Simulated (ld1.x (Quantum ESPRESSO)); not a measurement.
# Pseudopotential generation for Re: PAW, LDA (PW92)

Aim: build the potential from the settings below, then test how well it stands in for the atom: other configurations, scattering, ghost states and the plane-wave cutoff that it needs.

The numbers are computed with ld1.x (Quantum ESPRESSO) 7.5 (LDA (PW92), scalar-relativistic, spin-unpolarised reference atom).

## (1) Settings

Typed settings, in words:

```json
{
 "element": "rhenium (Re, Z = 75)",
 "type": "PAW",
 "frozen core": "[Kr] 4d10",
 "valence charge": "29",
 "reference configuration": "4f14 5s2 5p6 5d5 6s2 6p0",
 "partial waves": "5s (bound): rcut 1.50, rcutus 1.65 bohr; 6s (bound): rcut 1.50, rcutus 1.65 bohr; 5p (bound): rcut 1.60, rcutus 1.80 bohr; 6p (bound, empty): rcut 1.60, rcutus 1.80 bohr; 5d (bound): rcut 2.10, rcutus 2.35 bohr; 5d channel at 4.25 Ry: rcut 2.10, rcutus 2.35 bohr; 4f (bound): rcut 0.90, rcutus 1.05 bohr; 4f channel at -2.65 Ry: rcut 0.90, rcutus 1.05 bohr",
 "local potential": "all-electron potential smoothed inside 1.85 bohr (lloc = -1)",
 "core correction": "a·sin(br)/r model core, default radius (core density twice the valence density)",
 "augmentation charge": "BESSEL, radius 1.05 bohr"
}
```

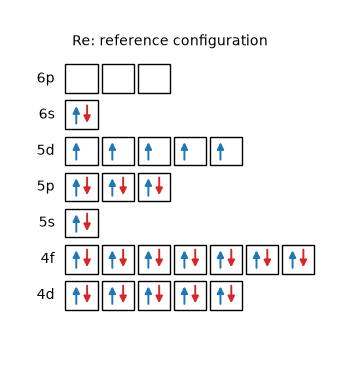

The outer shells as boxes. The arrows follow Hund's rule for the drawing; the calculation itself is spin-unpolarised.

## (2) The generation run

The input, Re.in:

```
 &input
   title='Re', zed=75., rel=1, dft='PW', iswitch=3,
   config='[Xe] 4f14 5d5 6s2 6p0',
   nld=4, rlderiv=2.55, eminld=-8.0, emaxld=5.0, deld=0.04
 /
 &inputp
   pseudotype=3, lpaw=.true., tm=.true., lloc=-1, rcloc=1.85,
   nlcc=.true.,
   which_augfun='BESSEL', rmatch_augfun=1.05,
   file_pseudopw='Re.UPF', file_wfcaegen='ae.wfc', file_wfcncgen='nc.wfc', file_beta='beta', file_chi='chi', file_wfcusgen='us.wfc'
 /
8
5S  1  0   2.00   0.00  1.50  1.65  0.0
6S  2  0   2.00   0.00  1.50  1.65  0.0
5P  2  1   6.00   0.00  1.60  1.80  0.0
6P  3  1   0.00   0.00  1.60  1.80  0.0
5D  3  2   5.00   0.00  2.10  2.35  0.0
5D  3  2   0.00   4.25  2.10  2.35  0.0
4F  4  3  14.00   0.00  0.90  1.05  0.0
4F  4  3   0.00  -2.65  0.90  1.05  0.0
 &test
   configts(1)='4f14 5s2 5p6 5d5 6s2 6p0'
 /
```

Started as:

```bash
$ ld1.x < Re.in > Re.out
```

Output in Re.out (without the banner and most projector matrices):

```text
     Program LD1 v.7.5
     --------------------------- All-electron run ----------------------------

     Re
     scalar relativistic calculation

     atomic number is 75.00
     dft =PW   lsd =0 sic =0 latt =0  beta=0.20 tr2=1.0E-14
     Exchange-correlation= PW
                           (   1   4   0   0   0   0   0)
     mesh =1275 r(mesh) = 100.23444 a.u. xmin = -7.00 dx = 0.01250
     1 Ry =  13.60569312 eV, c = 137.03599908

     n l     nl                  e(Ry)          e(Ha)          e(eV)
     1 0     1S 1( 2.00)     -5263.0788     -2631.5394    -71607.8356
     2 0     2S 1( 2.00)      -912.6057      -456.3028    -12416.6328
     2 1     2P 1( 6.00)      -796.6818      -398.3409    -10839.4083
     3 0     3S 1( 2.00)      -211.2500      -105.6250     -2874.2029
     3 1     3P 1( 6.00)      -177.0753       -88.5376     -2409.2319
     4 0     4S 1( 2.00)       -44.0350       -22.0175      -599.1272
     4 1     4P 1( 6.00)       -32.8216       -16.4108      -446.5602
     3 2     3D 1(10.00)      -138.2787       -69.1394     -1881.3781
     5 0     5S 1( 2.00)        -6.2847        -3.1424       -85.5082
     5 1     5P 1( 6.00)        -3.4700        -1.7350       -47.2117
     4 2     4D 1(10.00)       -18.7549        -9.3775      -255.1738
     4 3     4F 1(14.00)        -3.1306        -1.5653       -42.5939
     5 2     5D 1( 5.00)        -0.4094        -0.2047        -5.5705
     6 0     6S 1( 2.00)        -0.4523        -0.2262        -6.1545
     6 1     6P 1( 0.00)        -0.1053        -0.0527        -1.4328

     final scf error:  5.2E-15 reached in  29 iterations

     Etot =  -33365.202720 Ry,  -16682.601360 Ha, -453956.709200 eV

     Ekin =   36869.553368 Ry,   18434.776684 Ha,  501635.828701 eV
     Encl =  -82616.551411 Ry,  -41308.275706 Ha,-1124055.445381 eV
     Eh   =   13023.325192 Ry,    6511.662596 Ha,  177191.366010 eV
     Exc  =    -641.529869 Ry,    -320.764935 Ha,   -8728.458530 eV

     normalization and overlap integrals

     s(1S/1S) =  1.000000  <r> =   0.0180  <r2> =    0.0004  r(max) =   0.0112
     s(2S/2S) =  1.000000  <r> =   0.0763  <r2> =    0.0069  r(max) =   0.0644
     s(2P/2P) =  1.000000  <r> =   0.0684  <r2> =    0.0057  r(max) =   0.0527
     s(3S/3S) =  1.000000  <r> =   0.1976  <r2> =    0.0446  r(max) =   0.1818
     s(3P/3P) =  1.000000  <r> =   0.1980  <r2> =    0.0454  r(max) =   0.1795
     s(4S/4S) =  1.000000  <r> =   0.4408  <r2> =    0.2194  r(max) =   0.4148
     s(4P/4P) =  1.000000  <r> =   0.4689  <r2> =    0.2501  r(max) =   0.4306
     s(3D/3D) =  1.000000  <r> =   0.1793  <r2> =    0.0377  r(max) =   0.1470
     s(5S/5S) =  1.000000  <r> =   1.0347  <r2> =    1.2031  r(max) =   0.9347
     s(5P/5P) =  1.000000  <r> =   1.2075  <r2> =    1.6540  r(max) =   1.0592
     s(4D/4D) =  1.000000  <r> =   0.5002  <r2> =    0.2899  r(max) =   0.4415
     s(4F/4F) =  1.000000  <r> =   0.5805  <r2> =    0.4193  r(max) =   0.4148
     s(5D/5D) =  1.000000  <r> =   1.9303  <r2> =    4.5345  r(max) =   1.4298
     s(6S/6S) =  1.000000  <r> =   3.0545  <r2> =   10.6655  r(max) =   2.5409
     s(6P/6P) =  1.000000  <r> =   4.6108  <r2> =   24.9885  r(max) =   3.6057

     ------------------------ End of All-electron run ------------------------

     --------------------- Generating PAW atomic setup --------------------

      Generating local potential from pseudized AE potential:
      Matching radius rcloc =   1.8500

      Local pseudo, rcloc= 1.836 Estimated cut-off energy=     7.47 Ry

      Computing core charge for nlcc:

       r > 0.30 : true rho core
       r < 0.30 : rho core = a sin(br)/r    a= 166.42  b=   6.83

      Integrated core pseudo-charge :  23.87
      Wfc-us  5S rcutus= 1.661  Estimated cut-off energy=    20.09 Ry
      Wfc-us  6S rcutus= 1.661  Estimated cut-off energy=    40.36 Ry
      Wfc-us  5P rcutus= 1.791  Estimated cut-off energy=    26.42 Ry
      Wfc-us  6P rcutus= 1.791  Estimated cut-off energy=    47.78 Ry
      Wfc-us  5D rcutus= 2.357  Estimated cut-off energy=    20.95 Ry
      Wfc-us  5D rcutus= 2.357  Estimated cut-off energy=    20.31 Ry
      Wfc-us  4F rcutus= 1.059  Estimated cut-off energy=   144.11 Ry
      Wfc-us  4F rcutus= 1.059  Estimated cut-off energy=   153.36 Ry

     Required augmentation: BESSEL   radius:    1.050000
     Suggested rho cutoff for augmentation: 137.80 Ry

     Estimated PAW energy =-1374.686133 Ryd

     The PAW screened D coefficients
     6.48930     3.42005     0.00000     0.00000     0.00000     0.00000
     0.00000     0.00000
     3.42005     1.42503     0.00000     0.00000     0.00000     0.00000
     0.00000     0.00000
     0.00000     0.00000     0.01774     0.39714     0.00000     0.00000
     0.00000     0.00000
     0.00000     0.00000     0.39714     0.07277     0.00000     0.00000
     0.00000     0.00000
     0.00000     0.00000     0.00000     0.00000    -0.24390     0.04296
     0.00000     0.00000
     0.00000     0.00000     0.00000     0.00000     0.04296     0.62694
     0.00000     0.00000
     0.00000     0.00000     0.00000     0.00000     0.00000     0.00000
    -8.84977    -4.46193
     0.00000     0.00000     0.00000     0.00000     0.00000     0.00000
    -4.46193    -2.25659

     The PAW descreened D coefficients (US)
    -3.60197    -1.79182     0.00000     0.00000     0.00000     0.00000
     0.00000     0.00000
    -1.79182    -1.09420     0.00000     0.00000     0.00000     0.00000
     0.00000     0.00000
     0.00000     0.00000    -1.01601    -1.70527     0.00000     0.00000
     0.00000     0.00000
     0.00000     0.00000    -1.70527    -0.95709     0.00000     0.00000
     0.00000     0.00000
     0.00000     0.00000     0.00000     0.00000     4.90247     5.72009
     0.00000     0.00000
     0.00000     0.00000     0.00000     0.00000     5.72009     3.14982
     0.00000     0.00000
     0.00000     0.00000     0.00000     0.00000     0.00000     0.00000
    -4.73266    -2.30506
     0.00000     0.00000     0.00000     0.00000     0.00000     0.00000
    -2.30506    -1.12349

     ------------------- End of pseudopotential generation -------------------

     [... the all-electron block is printed once more ...]


     Computing logarithmic derivative in   2.55686
     Computing logarithmic derivative in   2.55686
     Computing the partial wave expansion
     R is outside the sphere for l=    0 j= 0.00
     R is outside the sphere for l=    0 j= 0.00
     R is outside the sphere for l=    1 j= 0.00
     R is outside the sphere for l=    1 j= 0.00
     R is outside the sphere for l=    2 j= 0.00
     R is outside the sphere for l=    2 j= 0.00
     R is outside the sphere for l=    3 j= 0.00
     R is outside the sphere for l=    3 j= 0.00

     ---------------------- Testing the pseudopotential ----------------------

     Re
     scalar relativistic calculation

     atomic number is 75.00   valence charge is 29.00
     dft = SLA  PW   NOGX NOGC   lsd =0 sic =0 latt =0  beta=0.20 tr2=1.0E-14
     mesh =1275 r(mesh) = 100.23444 xmin = -7.00 dx = 0.01250

     n l     nl             e AE (Ry)        e PS (Ry)    De AE-PS (Ry)
     4 3     4F   1(14.00)       -3.13060       -3.13052       -0.00008
     1 0     5S   1( 2.00)       -6.28474       -6.28471       -0.00002
     2 1     5P   1( 6.00)       -3.47000       -3.46997       -0.00003
     3 2     5D   1( 5.00)       -0.40942       -0.40939       -0.00003
     2 0     6S   1( 2.00)       -0.45235       -0.45234       -0.00000
     3 1     6P   1( 0.00)       -0.10531       -0.10531        0.00000

     eps = 8.1E-15  iter = 25

     Etot =  -33365.202720 Ry,  -16682.601360 Ha, -453956.709200 eV
     Etotps = -1374.686000 Ry,    -687.343000 Ha,  -18703.555852 eV

     Ekin =    1391.930854 Ry,     695.965427 Ha,   18938.184050 eV
     Encl =   -2885.251254 Ry,   -1442.625627 Ha,  -39255.843143 eV
     Ehrt =     760.164440 Ry,     380.082220 Ha,   10342.564094 eV
     Ecxc =    -641.530040 Ry,    -320.765020 Ha,   -8728.460854 eV
     (Ecc =    -102.733051 Ry,     -51.366526 Ha,   -1397.754371 eV)

     ---------------------- End of pseudopotential test ----------------------
```

Run time: 3.2 s. Hardware: 1 thread of Neoverse-V1, shared host. This counts the later configuration tests of the new file too.

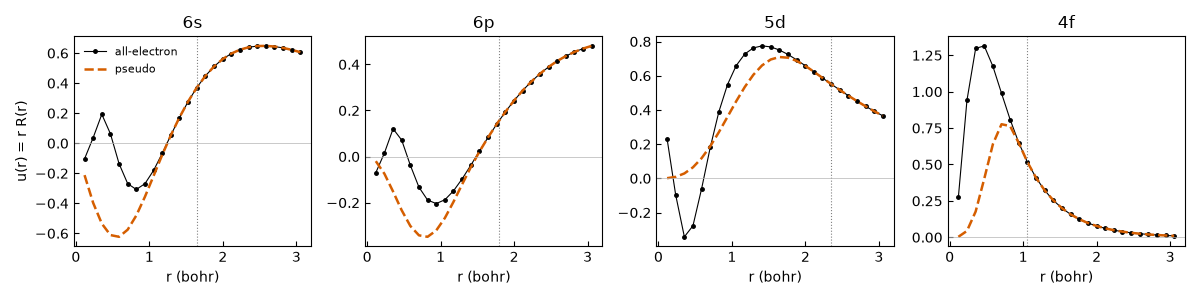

All-electron and pseudo partial waves (6s, 6p, 5d, 4f), with the matching radii dotted. The curves join 26 sampled radii, too few to resolve the innermost nodes.

## (3) Transferability test

The input, Re.test.in:

```
 &input
   title='Re', zed=75., rel=1, dft='PW', iswitch=2,
   config='[Xe] 4f14 5d5 6s2 6p0'
 /
 &test
   file_pseudo='Re.UPF', nconf=10,
   configts(1)='4f14 5s2 5p6 5d5 6s2 6p0',
   configts(2)='4f14 5s2 5p6 5d5 6s1 6p0',
   configts(3)='4f14 5s2 5p6 5d5 6s0 6p0',
   configts(4)='4f14 5s2 5p6 5d4 6s0 6p0',
   configts(5)='4f13 5s2 5p6 5d5 6s2 6p0',
   configts(6)='4f14 5s2 5p6 5d5.5 6s1.5 6p0',
   configts(7)='4f14 5s2 5p5 5d5 6s2 6p0',
   configts(8)='4f14 5s2 5p6 5d4 6s2 6p1',
   configts(9)='4f14 5s2 5p6 5d5 6s2 6p0', lsdts(9)=1,
   configts(10)='4f14 5s2 5p6 5d5 6s1 6p0', lsdts(10)=1
 /
```

Started as:

```bash
$ ld1.x < Re.test.in > Re.test.out
```

Re.test.out, the pseudopotential blocks, each with the warnings that came before it:

```text
     ---------------------- Testing the pseudopotential ----------------------

     Re
     scalar relativistic calculation

     atomic number is 75.00   valence charge is 29.00
     dft =SLA  PW   NOGX NOGC   lsd =0 sic =0 latt =0  beta=0.20 tr2=1.0E-14
     mesh =1275 r(mesh) = 100.23444 xmin = -7.00 dx = 0.01250

     n l     nl             e AE (Ry)        e PS (Ry)    De AE-PS (Ry)
     4 3     4F   1(14.00)       -3.13060       -3.13052       -0.00008
     1 0     5S   1( 2.00)       -6.28474       -6.28471       -0.00002
     2 1     5P   1( 6.00)       -3.47000       -3.46997       -0.00003
     3 2     5D   1( 5.00)       -0.40942       -0.40939       -0.00003
     2 0     6S   1( 2.00)       -0.45235       -0.45234       -0.00000
     3 1     6P   1( 0.00)       -0.10531       -0.10531        0.00000

     eps = 7.6E-15  iter = 16

     Etot =  -33365.202720 Ry,  -16682.601360 Ha, -453956.709200 eV
     Etotps = -1374.685998 Ry,    -687.342999 Ha,  -18703.555835 eV

     Ekin =    1391.930883 Ry,     695.965442 Ha,   18938.184445 eV
     Encl =   -2885.251285 Ry,   -1442.625642 Ha,  -39255.843566 eV
     Ehrt =     760.164444 Ry,     380.082222 Ha,   10342.564147 eV
     Ecxc =    -641.530041 Ry,    -320.765020 Ha,   -8728.460861 eV
     (Ecc =    -102.733051 Ry,     -51.366526 Ha,   -1397.754371 eV)

     ---------------------- End of pseudopotential test ----------------------

     Warning: n=4, l=3 expected 0 nodes, found 1
     ---------------------- Testing the pseudopotential ----------------------

     Re
     [...]
     n l     nl             e AE (Ry)        e PS (Ry)    De AE-PS (Ry)
     4 3     4F   1(14.00)       -3.70700       -3.72995        0.02295  !
     1 0     5S   1( 2.00)       -6.86144       -6.87265        0.01122  !
     2 1     5P   1( 6.00)       -4.04776       -4.05544        0.00768  !
     3 2     5D   1( 5.00)       -0.97072       -0.96971       -0.00100
     2 0     6S   1( 1.00)       -0.95503       -0.95655        0.00152
     3 1     6P   1( 0.00)       -0.52633       -0.52777        0.00144

     eps = 8.0E-15  iter = 19

     Etot =  -33364.503888 Ry,  -16682.251944 Ha, -453947.201106 eV
     Etotps = -1373.986244 Ry,    -686.993122 Ha,  -18694.035193 eV
     dEtot_ae =       0.698832 Ry
     dEtot_ps =       0.699754 Ry,   Delta E=      -0.000922 Ry

     [...]
     ---------------------- End of pseudopotential test ----------------------

     ---------------------- Testing the pseudopotential ----------------------

     Re
     [...]
     n l     nl             e AE (Ry)        e PS (Ry)    De AE-PS (Ry)
     4 3     4F   1(14.00)       -4.36180       -4.40664        0.04484  !
     1 0     5S   1( 2.00)       -7.51490       -7.53702        0.02212  !
     2 1     5P   1( 6.00)       -4.70057       -4.71503        0.01446  !
     3 2     5D   1( 5.00)       -1.59687       -1.59534       -0.00153
     2 0     6S   1( 0.00)       -1.50179       -1.50542        0.00364
     3 1     6P   1( 0.00)       -0.99775       -1.00194        0.00419

     eps = 5.1E-15  iter = 22

     Etot =  -33363.278556 Ry,  -16681.639278 Ha, -453930.529614 eV
     Etotps = -1372.758033 Ry,    -686.379016 Ha,  -18677.324523 eV
     dEtot_ae =       1.924164 Ry
     dEtot_ps =       1.927966 Ry,   Delta E=      -0.003802 Ry

     [...]
     ---------------------- End of pseudopotential test ----------------------

     ---------------------- Testing the pseudopotential ----------------------

     Re
     [...]
     n l     nl             e AE (Ry)        e PS (Ry)    De AE-PS (Ry)
     4 3     4F   1(14.00)       -5.34257       -5.37349        0.03092  !
     1 0     5S   1( 2.00)       -8.48134       -8.49592        0.01459  !
     2 1     5P   1( 6.00)       -5.64746       -5.65702        0.00955  !
     3 2     5D   1( 4.00)       -2.45363       -2.45010       -0.00353
     2 0     6S   1( 0.00)       -2.18770       -2.19018        0.00249
     3 1     6P   1( 0.00)       -1.58903       -1.59369        0.00466

     eps = 4.5E-15  iter = 23

     Etot =  -33361.261337 Ry,  -16680.630669 Ha, -453903.083950 eV
     Etotps = -1370.743109 Ry,    -685.371554 Ha,  -18649.910091 eV
     dEtot_ae =       3.941383 Ry
     dEtot_ps =       3.942889 Ry,   Delta E=      -0.001506 Ry

     [...]
     ---------------------- End of pseudopotential test ----------------------

     ---------------------- Testing the pseudopotential ----------------------

     Re
     [...]
     n l     nl             e AE (Ry)        e PS (Ry)    De AE-PS (Ry)
     4 3     4F   1(13.00)       -4.65227       -4.99127        0.33900  !
     1 0     5S   1( 2.00)       -7.38921       -7.52073        0.13152  !
     2 1     5P   1( 6.00)       -4.48127       -4.53266        0.05139  !
     3 2     5D   1( 5.00)       -1.21431       -1.20897       -0.00534  !
     2 0     6S   1( 2.00)       -1.04857       -1.05921        0.01064  !
     3 1     6P   1( 0.00)       -0.57832       -0.59278        0.01446  !

     eps = 5.5E-15  iter = 28

     Etot =  -33361.327553 Ry,  -16680.663777 Ha, -453903.984865 eV
     Etotps = -1370.636913 Ry,    -685.318456 Ha,  -18648.465219 eV
     dEtot_ae =       3.875167 Ry
     dEtot_ps =       4.049086 Ry,   Delta E=      -0.173918 Ry

     [...]
     ---------------------- End of pseudopotential test ----------------------

     ---------------------- Testing the pseudopotential ----------------------

     Re
     [...]
     n l     nl             e AE (Ry)        e PS (Ry)    De AE-PS (Ry)
     4 3     4F   1(14.00)       -3.04671       -3.06499        0.01828  !
     1 0     5S   1( 2.00)       -6.20312       -6.21221        0.00909  !
     2 1     5P   1( 6.00)       -3.39358       -3.39995        0.00638  !
     3 2     5D   1( 5.50)       -0.35730       -0.35696       -0.00034
     2 0     6S   1( 1.50)       -0.42877       -0.42977        0.00100
     3 1     6P   1( 0.00)       -0.09551       -0.09616        0.00065

     eps = 4.0E-15  iter = 21

     Etot =  -33365.174136 Ry,  -16682.587068 Ha, -453956.320291 eV
     Etotps = -1374.656886 Ry,    -687.328443 Ha,  -18703.159736 eV
     dEtot_ae =       0.028584 Ry
     dEtot_ps =       0.029113 Ry,   Delta E=      -0.000528 Ry

     [...]
     ---------------------- End of pseudopotential test ----------------------

     Warning: n=1, l=0 expected 0 nodes, found 1
     ---------------------- Testing the pseudopotential ----------------------

     Re
     [...]
     n l     nl             e AE (Ry)        e PS (Ry)    De AE-PS (Ry)
     4 3     4F   1(14.00)       -4.13267       -4.21061        0.07794  !
     1 0     5S   1( 2.00)       -7.23146       -7.26721        0.03574  !
     2 1     5P   1( 5.00)       -4.37795       -4.39775        0.01980  !
     3 2     5D   1( 5.00)       -1.18584       -1.18168       -0.00415
     2 0     6S   1( 2.00)       -1.04599       -1.04986        0.00388
     3 1     6P   1( 0.00)       -0.57773       -0.58159        0.00387

     eps = 1.1E-15  iter = 20

     Etot =  -33361.296102 Ry,  -16680.648051 Ha, -453903.556946 eV
     Etotps = -1370.762027 Ry,    -685.381014 Ha,  -18650.167489 eV
     dEtot_ae =       3.906619 Ry
     dEtot_ps =       3.923971 Ry,   Delta E=      -0.017352 Ry

     [...]
     ---------------------- End of pseudopotential test ----------------------
```

3 tests gave no usable energy difference (4f14 5s2 5p6 5d4 6s2 6p1); the test run stopped with "negative rho".

Excitation and ionisation energies from 4f14 5s2 5p6 5d5 6s2 6p0, with the error of the potential. A star marks tests that logged a warning.

```csv
valence configuration,charge,ΔE all-electron (eV),error AE − PS (meV)
4f14 5s2 5p6 5d5 6s1 6p0 *,+1,9.508,-13
4f14 5s2 5p6 5d5 6s0 6p0,+2,26.180,-52
4f14 5s2 5p6 5d4 6s0 6p0,+3,53.625,-20
4f13 5s2 5p6 5d5 6s2 6p0,+1,52.724,-2366
4f14 5s2 5p6 5d5.5 6s1.5 6p0,0,0.389,-7.2
4f14 5s2 5p5 5d5 6s2 6p0 *,+1,53.152,-236
```

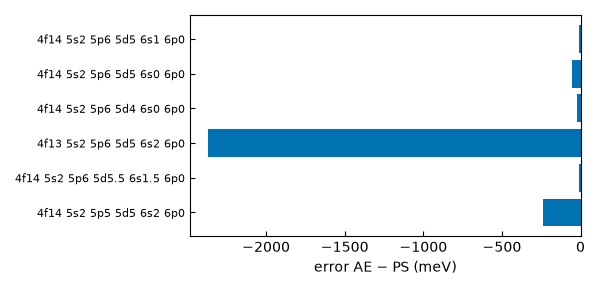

Error of the potential in each test configuration.

## (4) Scattering by logarithmic derivatives

Taken from the files of the generation run. The phase is arctan(r·u′/u) with u = r·R, unwrapped, with energies in Ry. A pole is an energy at which the radial function vanishes at the test radius. The pseudo phase is shifted by a multiple of π to meet the all-electron one at the reference energy. Levels narrower than the energy grid can be missing from the poles. Left out: p, where the overlap operator is not positive , so their phases aren't trusted. The last column is the largest difference on the grid between −1 and +1 Ry.

| channel | radius (bohr) | reference (Ry) | poles AE | poles PS | window around the reference with phases within 0.05 rad (Ry) | largest difference near zero (rad) |
| --- | --- | --- | --- | --- | --- | --- |
| s | 2.56 | -0.45 | -6.25, 2.30 | -6.25, 2.31 | the whole range | 0.000 |
| d | 2.56 | -0.41 | 0.21 | 0.20 | the whole range | 0.004 |
| f | 2.56 | -3.13 | -3.14, 3.96 | -3.14, 4.02 | the whole range | 0.001 |

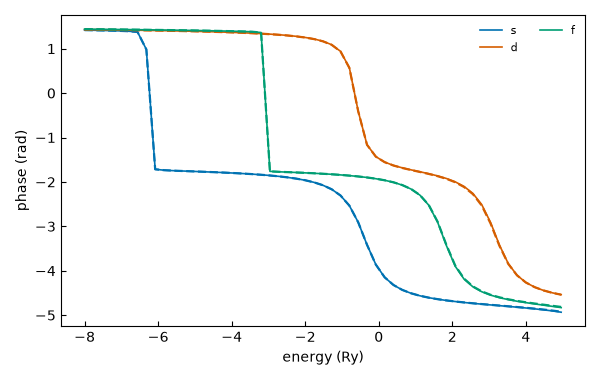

Phases by channel: all-electron solid, pseudo dashed.

## (5) Cutoff and ghost test in a Bessel basis

This step uses the generator's waves and projectors in a separate script. Basis: spherical Bessel functions vanishing at 20 bohr, q² up to the cutoff; potential fixed at the reference.

No cutoffs are read. The overlap operator is not positive in p (lowest eigenvalue -1.034), so the test is not defined there. The ghost test is not conclusive.

## (6) Summary of results

| quantity | value |
| --- | --- |
| cutoffs | not determined |
| bound ghosts | not determined |
| largest test error (AE − PS) | -2366 meV, for 4f13 5s2 5p6 5d5 6s2 6p0 (3 tests unsolved) |
| largest phase difference near zero energy, channels read | 0.004 rad |
| lowest eigenvalue of the overlap (Bessel basis) | -1.034 (p) |

In words: The overlap operator is not positive definite in p, so a plane-wave run would break down once the basis is large enough. By total energies transferability is poor: the largest error is 2366 meV on 52.7 eV, for 4f13 5s2 5p6 5d5 6s2 6p0. That test lies far up in energy; among those under 40 eV, nearer to bonding, the largest error is 52 meV. The test run broke off, so later configurations gave nothing; the verdict rests on few tests. No cutoffs are read. Ghosts could not be judged. Near zero energy the phases of the channels with partial waves that could be evaluated agree within 0.004 rad.
